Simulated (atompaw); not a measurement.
# Pseudopotential generation for gallium: PAW (atompaw), PBE

Aim: build the potential from the settings below, then test how well it stands in for the atom: scattering, ghost states and the plane-wave cutoff that it needs.

Program: atompaw 4.2.0.5. Reference atom: PBE, scalar-relativistic, spherical and spin-unpolarised. All values are calculated.

## 1. The atom and the settings

The settings as typed:

```json
{"element": "gallium (Ga, Z = 31)", "type": "PAW", "frozen core": "[Ar]", "valence charge": "13", "reference configuration": "3d10 4s2 4p1", "partial waves": "4s (bound): rc 2.00 bohr; 4s channel at 0.4 Ry: rc 2.00 bohr; 4p (bound): rc 2.00 bohr; 4p channel at 0.35 Ry: rc 2.00 bohr; 3d (bound): rc 1.00 bohr; 3d channel at 0.05 Ry: rc 1.00 bohr", "local potential": "bessel scheme, radius 1.95 bohr", "core correction": "smooth core density matched at 1.95 bohr", "augmentation charge": "sinc compensation charge, radius 1.70 bohr; PAW radius 2.00 bohr; waves and projectors: custom polynom gramschmidtortho"}
```

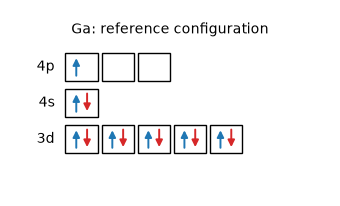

The outer shells as boxes. The arrows follow Hund's rule for the drawing; the calculation itself is spin-unpolarised.

An earlier all-electron run gives the scale for the radii.

All-electron outer shells of the reference configuration (PBE, scalar-relativistic, ld1.x):

```json
{"shell": "3s", "level (eV)": "-148.13", "outermost node (bohr)": "0.27", "outermost maximum (bohr)": "0.56"}
{"shell": "3p", "level (eV)": "-98.86", "outermost node (bohr)": "0.24", "outermost maximum (bohr)": "0.56"}
{"shell": "3d", "level (eV)": "-19.15", "outermost node (bohr)": "–", "outermost maximum (bohr)": "0.53"}
{"shell": "4s", "level (eV)": "-8.95", "outermost node (bohr)": "0.81", "outermost maximum (bohr)": "1.90"}
{"shell": "4p", "level (eV)": "-2.58", "outermost node (bohr)": "0.87", "outermost maximum (bohr)": "2.53"}
```

## 2. Generating the potential

Input file Ga.input:

```
Ga 31
GGA-PBE scalarrelativistic loggrid 1500 logderivrange -3 5 201
4 4 3 0 0 0
4 1 1
0 0 0
c
c
c
v
c
c
v
v
2
2.00 1.70 1.95 1.95
y
0.4
n
y
0.35
n
y
0.05
n
custom polynom gramschmidtortho sinc
bessel
2.00
2.00
2.00
2.00
1.00
1.00
PWSCFOUT
UPFDX 0.0125d0 UPFXMIN -7.d0 UPFZMESH 31.d0
END
```

Command:

```bash
$ atompaw < Ga.input > Ga.log
```

What the program wrote to the file Ga (summary file):

```text
 Completed calculations for Ga (AE)

 Exchange-correlation type: GGA, Perdew-Burke-Ernzerhof

 Radial integration grid is logarithmic 
 r0 =   2.7104631E-04 h =   8.4024356E-03   n =      1500 rmax =   8.0000000E+01

 Scalar relativistic calculation

 AEatom converged in  44 iterations
   nz     =  31.00
   delta  =       1.467274956419E-15

 All Electron Orbital energies:         
  n  l      occupancy      energy
  1  0      2.0000000E+00 -7.5188853E+02
  2  0      2.0000000E+00 -9.2779179E+01
  3  0      2.0000000E+00 -1.0887057E+01
  4  0      2.0000000E+00 -6.5771896E-01
  2  1      6.0000000E+00 -8.0762989E+01
  3  1      6.0000000E+00 -7.2660233E+00
  4  1      1.0000000E+00 -1.8956760E-01
  3  2      1.0000000E+01 -1.4078300E+00

 Total energy
   Total                    :    -3887.87566036111320

 ---
 Completed calculations for Ga (SC)

 Exchange-correlation type: GGA, Perdew-Burke-Ernzerhof

 Radial integration grid is logarithmic 
 r0 =   2.7104631E-04 h =   8.4024356E-03   n =      1500 rmax =   8.0000000E+01

 Scalar relativistic calculation

 SCatom converged in   4 iterations
   nz     =  31.00
   delta  =       4.700205833624E-17

 Valence Electron Orbital energies:         
  n  l      occupancy      energy
   4  0      2.0000000E+00 -6.5771896E-01
   4  1      1.0000000E+00 -1.8956760E-01
   3  2      1.0000000E+01 -1.4078300E+00

 Total energy
   Total                    :    -3887.87566035395230
   Valence                  :     -277.71058391715701

 PAW parameters: 
       lmax =            2
         rc =    2.0001562672745261     
        irc =         1061
   rc_shape =    1.7049837479249770     
    rc_vloc =    1.9503611199597854     
    rc_core =    1.9503611199597854     
   Vloc: truncated form - Vps(r)=A.sin(qr)/r for r<rc
   Projector type: polynomial pseudization + Gram-Schmidt ortho.
   Sinc^2 compensation charge shape zeroed at   1.7050E+00

 Number of basis functions     6
 No.   n  nodes  l      Energy         Cp coeff         Occ
  1    4    3    0   -0.6577190E+00  0.1000000E+01  0.2000000E+01
  2  999    4    0    0.4000000E+00 -0.3275107E-02  0.0000000E+00
  3    4    2    1   -0.1895676E+00  0.1000000E+01  0.1000000E+01
  4  999    3    1    0.3500000E+00 -0.5033317E-03  0.0000000E+00
  5    3    0    2   -0.1407830E+01  0.1000000E+01  0.1000000E+02
  6  999    1    2    0.5000000E-01  0.4290596E-01  0.0000000E+00

 Eigenvalues of overlap operator (in the basis of projectors):
    1        1.10076217E-01
    2        3.35330717E-01
    3        5.64200058E-01
    4        1.80693401E+00
    5        7.54175686E+00
    6        1.14394531E+01

 Orbital leakage outside PAW augmentation regions
   orb  is_core?  %out_of_sphere
   1 0    T           0.00
   2 0    T           0.00
   3 0    T           0.02
   4 0    F          59.76
   2 1    T           0.00
   3 1    T           0.09
   4 1    F          84.01
   3 2    F           2.34

 Summary of PAW energies
   Total valence energy     :   -277.71059273711933
   Smooth energy            :    110.88627411443541
   One center               :   -388.59686685155475
   Smooth kinetic           :     93.03959855079641
   Vloc energy              :     22.01239121336023
   Smooth exch-corr         :    -11.90805194236364
   One-center xc            :   -139.02758954553551
```

Run time: 12 s. Hardware: 1 thread of AMD EPYC 7R43, shared host.

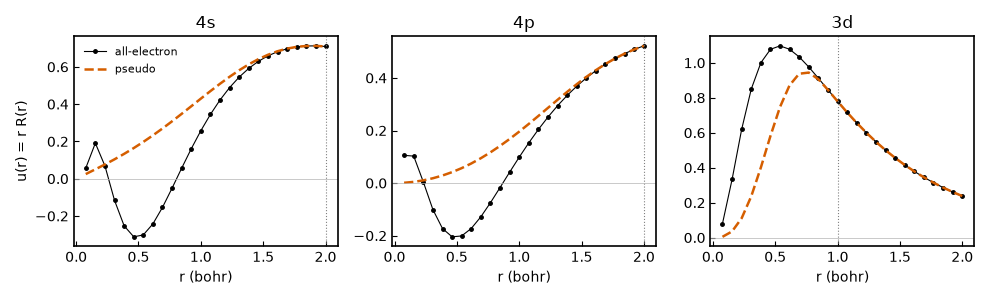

Bound waves of the atom and their pseudo partners (4s, 4p, 3d), with the matching radii dotted. The curves join 26 sampled radii, too few to resolve the innermost nodes.

## 3. Logarithmic derivatives

Taken from the files of the generation run. The phase is arctan(r·u′/u) with u = r·R, unwrapped, with energies in Ry. A pole is an energy at which the radial function vanishes at the test radius. The pseudo phase is shifted by a multiple of π to meet the all-electron one at the reference energy. Levels narrower than the energy grid can be missing from the poles. The last column is the largest difference on the grid between −1 and +1 Ry.

| channel | radius (bohr) | reference (Ry) | poles AE | poles PS | window around the reference with phases within 0.05 rad (Ry) | largest difference near zero (rad) |
| --- | --- | --- | --- | --- | --- | --- |
| s | 2.00 | -0.66 | 2.68 | 2.67 | the whole range | 0.000 |
| p | 2.00 | -0.19 | 4.18 | 4.04 | the whole range | 0.000 |
| d | 2.00 | -1.41 | -1.25 | -1.25 | the whole range | 0.000 |

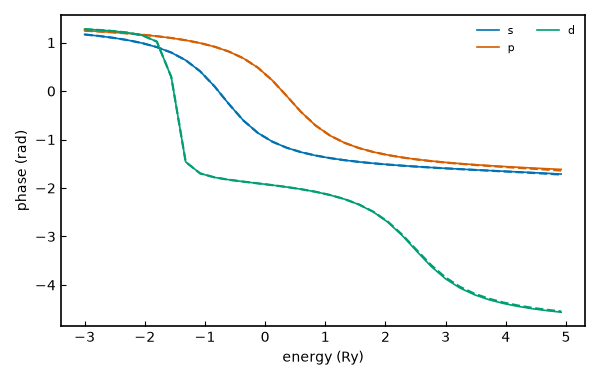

All-electron (solid) and pseudo (dashed) phases against energy.

## 4. Plane-wave convergence, by spherical Bessel functions

This step uses the generator's waves and projectors in a separate script. Basis: spherical Bessel functions vanishing at 20 bohr, q² up to the cutoff; potential fixed at the reference.

All-electron valence levels (Ry): 4s -0.6577, 4p -0.1896, 3d -1.4078. The lowest levels of each channel (Ry) by cutoff; the last column sums, over occupied levels, occupation times the distance from the level at 400 Ry. A positive value at high cutoff is not a bound level.

| cutoff (Ry) | s #1 | p #1 | d #1 | f #1 | Σ f·Δε (mRy) |
| --- | --- | --- | --- | --- | --- |
| 8 | -0.6520 | -0.1880 | 0.0466 | 0.1018 | 14557.7 |
| 15 | -0.6575 | -0.1894 | 0.0460 | 0.1018 | 14539.2 |
| 25 | -0.6577 | -0.1895 | 0.0436 | 0.1018 | 14513.9 |
| 40 | -0.6577 | -0.1896 | -0.4747 | 0.1018 | 9331.2 |
| 55 | -0.6577 | -0.1896 | -1.1198 | 0.1018 | 2880.5 |
| 80 | -0.6577 | -0.1896 | -1.3838 | 0.1018 | 240.6 |
| 110 | -0.6577 | -0.1896 | -1.4029 | 0.1018 | 49.6 |
| 160 | -0.6577 | -0.1896 | -1.4070 | 0.1018 | 8.0 |
| 230 | -0.6577 | -0.1896 | -1.4076 | 0.1018 | 2.1 |
| 260 | -0.6577 | -0.1896 | -1.4077 | 0.1018 | 0.8 |
| 350 | -0.6577 | -0.1896 | -1.4078 | 0.1018 | 0.2 |
| 400 | -0.6577 | -0.1896 | -1.4078 | 0.1018 | 0.0 |

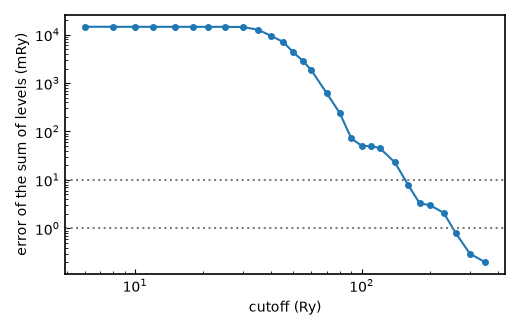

Occupation-weighted error of the valence levels against the cutoff; the dotted lines mark 10 and 1 mRy.

The sum stays within 10 mRy from 160 Ry and within 1 mRy from 260 Ry. The sum leaves out empty levels, which can need more. Ghost test: no level below the all-electron spectrum of its channel (s, p, d, f tested).

## 5. Outcome

| quantity | value |
| --- | --- |
| cutoffs for 10 and 1 mRy, occupied levels | 160 Ry and 260 Ry |
| bound ghosts | none found |
| largest phase difference near zero energy, channels read | 0.000 rad |
| lowest eigenvalue of the overlap (Bessel basis) | 0.228 (s) |
| share of valence orbitals outside the PAW sphere | 4s 60 %, 4p 84 %, 3d 2 % |
| UPF file | written |

**Reading.** It counts as very hard, with 160 Ry needed at the looser tolerance. The slowest occupied level is 3d: taken alone it needs 160 Ry to come within 1 mRy, against 12 Ry for 4s. No bound ghost shows below the valence levels. Near zero energy the phases of the channels with partial waves agree within 0.001 rad. All of this concerns the isolated atom, not yet a solid.
